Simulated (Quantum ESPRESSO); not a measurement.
# Band gap under strain: Mo₂CO₂ MXene monolayer

Runs of a Mo₂CO₂ MXene monolayer, by PBEsol in Quantum ESPRESSO; each point is a run of its own.

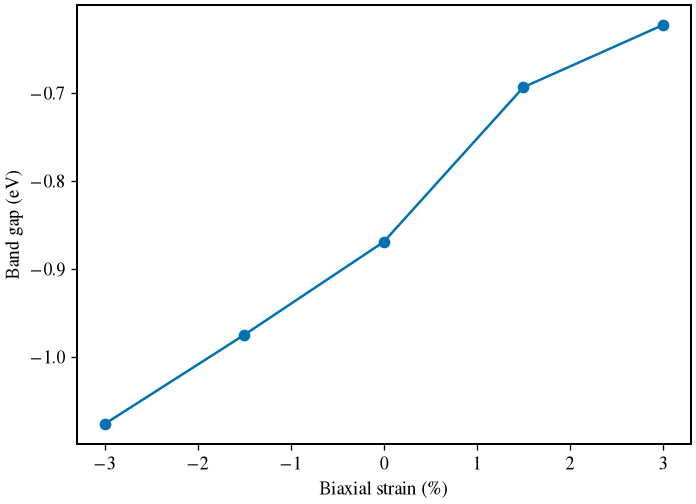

The gap is −0.87 eV in the starting cell, from which the strain counts, −1.08 eV at −3 % and −0.62 eV at +3 %. Among these cells the one at −1.5 % has the lowest energy, so the starting cell isn't quite the equilibrium of this functional. The gaps are taken between the mesh's k-points, so a finer mesh can make them a little smaller.

| Biaxial strain (%) | Band gap (eV) |
| --- | --- |
| −3 | −1.08 |
| −1.5 | −0.975 |
| 0 | −0.870 |
| 1.5 | −0.694 |
| 3 | −0.623 |

Values given without a source come from calculations.

Measured cost: 2.7 min on 2 MPI ranks of AMD EPYC 9R45 (Zen 5), shared host (Quantum ESPRESSO, whole script of 5 runs, PBEsol, Mo2CO2, k-mesh 12×12×1, cutoff 40 Ry).

[This study's Quantum ESPRESSO runs used version 7.5.]
